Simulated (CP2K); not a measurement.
**B2NH7 (mu-NH2-B2H5): AM1**

What is the vertical singlet–triplet gap of B2NH7 (mu-NH2-B2H5) at AM1? 

Program for the calculation: CP2K 2026.2.

1 further run of the same task is left out (set aside as unsound or not needed).

**1. The system as given**

B2NH7: 10 atoms, total charge 0, spin state singlet. The shape is that of a GFN2-xTB optimisation.

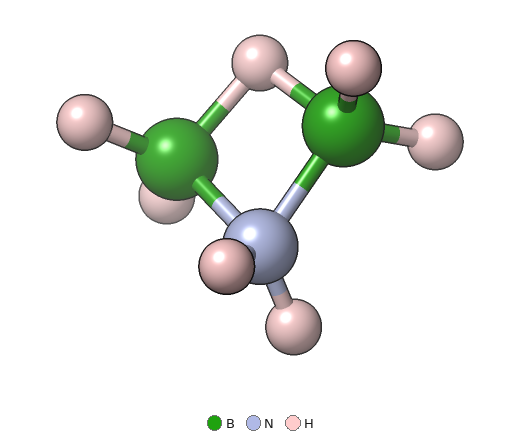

The structure, seen from a chosen angle (boron green, nitrogen light blue, hydrogen pink).

**2. The energy at AM1**

molecule.pdb reads:

```
HETATM    1 B    MOL A   1       0.610   0.719  -0.405  1.00  0.00           B
HETATM    2 N    MOL A   1      -0.690   0.384   0.370  1.00  0.00           N
HETATM    3 B    MOL A   1      -0.073  -1.017   0.117  1.00  0.00           B
HETATM    4 H    MOL A   1       0.998  -0.556  -0.538  1.00  0.00           H
HETATM    5 H    MOL A   1       0.411   1.136  -1.489  1.00  0.00           H
HETATM    6 H    MOL A   1       1.421   1.261   0.256  1.00  0.00           H
HETATM    7 H    MOL A   1      -0.740   0.692   1.331  1.00  0.00           H
HETATM    8 H    MOL A   1      -1.562   0.586  -0.096  1.00  0.00           H
HETATM    9 H    MOL A   1       0.318  -1.538   1.099  1.00  0.00           H
HETATM   10 H    MOL A   1      -0.693  -1.667  -0.646  1.00  0.00           H
END
```

mol.inp reads:

```
&GLOBAL
  PROJECT mol
  RUN_TYPE ENERGY
  PRINT_LEVEL MEDIUM
&END GLOBAL

&FORCE_EVAL
  METHOD Quickstep
  &DFT
    &QS
      METHOD AM1
      EPS_DEFAULT 1.0E-10
      &SE
        &COULOMB
          CUTOFF [angstrom] 50
          RC_RANGE [angstrom] 0
        &END COULOMB
        &EXCHANGE
          CUTOFF [angstrom] 50
          RC_RANGE [angstrom] 0
        &END EXCHANGE
      &END SE
    &END QS
    &POISSON
      PERIODIC NONE
      POISSON_SOLVER ANALYTIC
    &END POISSON
    &SCF
      SCF_GUESS ATOMIC
      EPS_SCF 1.0E-07
      MAX_SCF 150
      ADDED_MOS 8
      &DIAGONALIZATION
        ALGORITHM STANDARD
      &END DIAGONALIZATION
      &MIXING
        METHOD DIRECT_P_MIXING
        ALPHA 0.4
      &END MIXING
    &END SCF
    &PRINT
      &MOMENTS
        PERIODIC F
        REFERENCE COM
        MAX_MOMENT 1
      &END MOMENTS
      &MO ON
        ENERGIES T
        OCCUPATION_NUMBERS T
        NDIGITS 6
        &EACH
          QS_SCF 0
        &END EACH
        ADD_LAST NUMERIC
      &END MO
      &HIRSHFELD OFF
      &END HIRSHFELD
    &END PRINT
  &END DFT
  &SUBSYS
    &CELL
      ABC 13 12.9 12.8
      PERIODIC NONE
    &END CELL
    &TOPOLOGY
      COORD_FILE_NAME molecule.pdb
      COORD_FILE_FORMAT PDB
      CONN_FILE_FORMAT OFF
      &CENTER_COORDINATES
      &END CENTER_COORDINATES
    &END TOPOLOGY
  &END SUBSYS
&END FORCE_EVAL
```

Launch:

```console
$ OMP_NUM_THREADS=1 cp2k.psmp -i mol.inp > mol.out 2>&1
```

Standard output, shortened:

```text
CP2K| version string:                                       CP2K version 2026.2
[...]
 GLOBAL| Method name                                                        CP2K
[...]
 GLOBAL| Run type                                                         ENERGY
[...]
                             - Atoms:                                         10
[...]
                             - Spherical basis functions:                     19
[...]
 Number of electrons:                                                         18
[...]
     1 P_Mix/Diag. 0.40E+00    0.0     0.78729081       -10.6620875429 -1.07E+01
[...]
    19 DIIS/Diag.  0.28E-07    0.0     0.00000007       -16.3062615744 -1.42E-14
  *** SCF run converged in    19 steps ***
  Core-core repulsion energy [eV]:                            933.35787660395954
  Core Hamiltonian energy [eV]:                              -656.89156603896208
  Two-electron integral energy [eV]:                        -1440.36450706125038
  Electronic energy [eV]:                                   -1377.07381956958739
  Total energy [eV]:                                         -443.71594296562773
  Atomic reference energy [eV]:                               442.10191700943602
  Heat of formation [kcal/mol]:                               -37.22032571364520
[...]
 SE_DIPOLE| Moment [Debye]          2.13359764      -1.18828224      -1.14525892
 SE_DIPOLE| Derivative [a.u.]       0.00000000       0.00000000       0.00000000
 ENERGY| Total FORCE_EVAL ( QS ) energy [hartree]            -16.306261574371163
[...]
```

Run time: 1.1 s. Hardware: 1 thread of AMD EPYC 7R43 (Zen 3), shared host; peak memory 0.18 GiB.

**3. The triplet, same level**

molecule.pdb is that of step 2.

mol.inp reads:

```
&global
   project mol
   run_type ENERGY
   print_level MEDIUM
&end global

&force_eval
   method QUICKSTEP
   &dft
      multiplicity 3
      unrestricted_kohn_sham T
      &qs
         method AM1
         eps_default 1.0E-10
         &se
            &coulomb
               cutoff [angstrom] 50
               rc_range [angstrom] 0
            &end coulomb
            &exchange
               cutoff [angstrom] 50
               rc_range [angstrom] 0
            &end exchange
         &end se
      &end qs
      &poisson
         periodic NONE
         poisson_solver ANALYTIC
      &end poisson
      # SCF settings
      &scf
         scf_guess ATOMIC
         eps_scf 1.0E-07
         max_scf 30
         &ot
            minimizer CG
            preconditioner FULL_ALL
         &end ot
         &outer_scf
            eps_scf 1.0E-07
            max_scf 8
         &end outer_scf
      &end scf
      # extra output
      &print
         &moments
            periodic F
            reference COM
            max_moment 1
         &end moments
         &mo_cubes
            nlumo 1
            nhomo -1
            write_cube F
         &end mo_cubes
         &hirshfeld OFF
         &end hirshfeld
      &end print
   &end dft
   &subsys
      # box in angstrom
      &cell
         abc 13 12.9 12.8
         periodic NONE
      &end cell
      &topology
         coord_file_name molecule.pdb
         coord_file_format PDB
         conn_file_format OFF
         &center_coordinates
         &end center_coordinates
      &end topology
   &end subsys
&end force_eval
```

Launch:

```console
$ OMP_NUM_THREADS=1 cp2k.psmp mol.inp > mol.out
```

Standard output, shortened:

```text
CP2K| version string:                                       CP2K version 2026.2
[...]
 GLOBAL| Method name                                                        CP2K
[...]
 GLOBAL| Run type                                                         ENERGY
[...]
                             - Atoms:                                         10
[...]
                             - Spherical basis functions:                     19
[...]
 Number of electrons:                                                         10
[...]
     1 OT CG       0.15E+00    0.0     0.19609845       -12.1379071018 -1.21E+01
[...]
    21 OT CG       0.12E+01    0.0     0.00000005       -16.1162257121 -2.91E-12
  *** SCF run converged in    21 steps ***
  Core-core repulsion energy [eV]:                            933.35787660395954
  Core Hamiltonian energy [eV]:                              -655.77177999267042
  Two-electron integral energy [eV]:                        -1432.26180156595979
  Electronic energy [eV]:                                   -1371.90268077565020
  Total energy [eV]:                                         -438.54480417169071
  Atomic reference energy [eV]:                               442.10191700943602
  Heat of formation [kcal/mol]:                                82.02897723742781
[...]
 SE_DIPOLE| Moment [Debye]          2.84305195       0.50169904      -1.67635769
 SE_DIPOLE| Derivative [a.u.]       0.00000000       0.00000000       0.00000000
 *** WARNING in qs_scf_post_se.F:140 :: Printing of MO cube files not ***
 *** implemented for Semi-Empirical method.                           ***
 ENERGY| Total FORCE_EVAL ( QS ) energy [hartree]            -16.116225712130696
[...]
```

Wall time 2.5 s (1 thread of AMD EPYC 7R43 (Zen 3), shared host); peak memory 0.18 GiB.

**4. Summary of results**

Level: AM1.

| quantity | value |
| --- | --- |
| singlet: total energy | -16.30626 Eh |
| singlet: dipole moment | 2.70 D |
| singlet: HOMO energy | -11.08 eV |
| singlet: LUMO energy | 1.80 eV |
| singlet: HOMO–LUMO gap | 12.88 eV |
| singlet: heat of formation | -37.2 kcal/mol |
| triplet: total energy | -16.11623 Eh |
| triplet: dipole moment | 3.34 D |
| triplet: heat of formation | 82.0 kcal/mol |
| vertical energy of the triplet above the singlet | 5.171 eV |

In words: At this shape the triplet lies 5.17 eV (499 kJ/mol) above the singlet.
